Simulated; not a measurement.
Input

```
crystal:
  periodic: [false, false, false]
  atoms:
    - {symbol: H, position_ang: [1.656886, -1.923477, -0.384040]}
    - {symbol: C, position_ang: [1.878203, 0.844426, 0.892864]}
    - {symbol: Ga, position_ang: [-0.020111, 0.626136, 0.465087]}
    - {symbol: C, position_ang: [-1.165707, -0.278383, 1.802901]}
    - {symbol: C, position_ang: [-0.772406, 1.736943, -0.990897]}
    - {symbol: C, position_ang: [1.000438, -1.437692, -1.096580]}
    - {symbol: C, position_ang: [-0.310777, -1.668438, -1.110968]}
    - {symbol: H, position_ang: [2.358884, 0.382420, 1.753593]}
    - {symbol: H, position_ang: [2.564409, 1.447409, 0.300483]}
    - {symbol: H, position_ang: [-0.668088, -1.149591, 2.235585]}
    - {symbol: H, position_ang: [-2.123312, -0.595571, 1.384813]}
    - {symbol: H, position_ang: [-1.378539, 0.413952, 2.623409]}
    - {symbol: H, position_ang: [-1.765868, 1.402866, -1.297326]}
    - {symbol: H, position_ang: [-0.122236, 1.744147, -1.869300]}
    - {symbol: H, position_ang: [-0.864712, 2.773068, -0.651439]}
    - {symbol: H, position_ang: [1.469608, -0.775337, -1.815510]}
    - {symbol: H, position_ang: [-0.961481, -1.196101, -1.838474]}
    - {symbol: H, position_ang: [-0.775192, -2.346480, -0.404202]}
basis:
  gaussian: {orbitals: def2-TZVPP}
magnetization: {spin_polarized: true, initial_magnetization: 1}
hamiltonian: {xc: pbe0, dispersion: d4}
output: {orbitals: {seedname: orbitals}}
```

Run with:

```sh
dft run in.yaml --threads 4 --pin off --events-out ev --progress --plain --max-ram 63488MiB --backend cuda --devices 0, --max-vram 37GiB
```

The product side of a reaction path; geometry: PBE0-D4/def2-TZVP.

Theory: UKS PBE0-D4/def2-TZVPP.

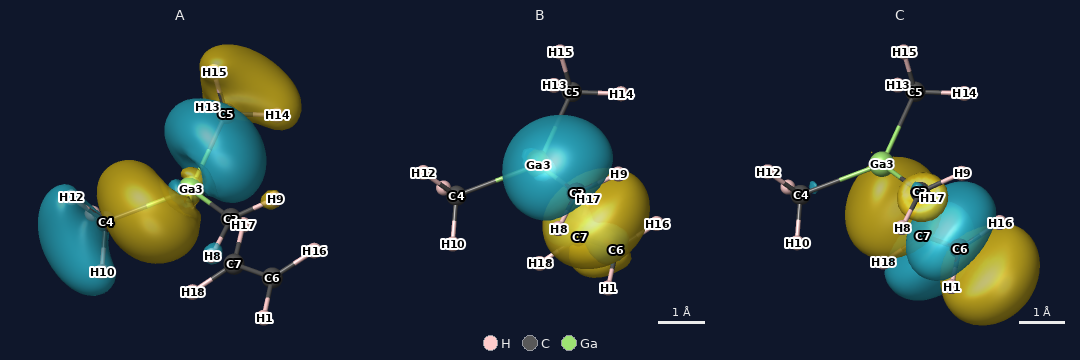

C$_{2}$H$_{4}$···C$_{3}$H$_{8}$Ga (doublet). Three frontier orbitals at ±0.1 Å⁻³ᐟ² (yellow and cyan are the two phases), in no order.

**Which picture is the HOMO−1, the HOMO and the LUMO? All are α orbitals.**

A is the HOMO−1 (α) (−7.24 eV). Its weight (Hirshfeld) is mainly on C5 (about 30 %), C4 (about 30 %) and Ga3 (about 20 %). B is the HOMO (α) (−6.38 eV). Its weight (Hirshfeld) is mainly on C2 (about 70 %) and Ga3 (about 10 %). C is the LUMO (α) (−0.58 eV). Its weight (Hirshfeld) is mainly on C6 (about 35 %) and C7 (about 35 %); π-antibonding (π*) across C6–C7.

**What is the gap between the highest occupied and lowest empty α orbitals?**

5.80 eV between the orbital energies.

The PBE0-D4/def2-TZVPP run behind this (18 atoms in its input) took 2.5 s (wall time) on one NVIDIA H100 GPU, with 4 threads of AMD EPYC 7R13. The host and GPU were shared with other jobs. The program was a development build.
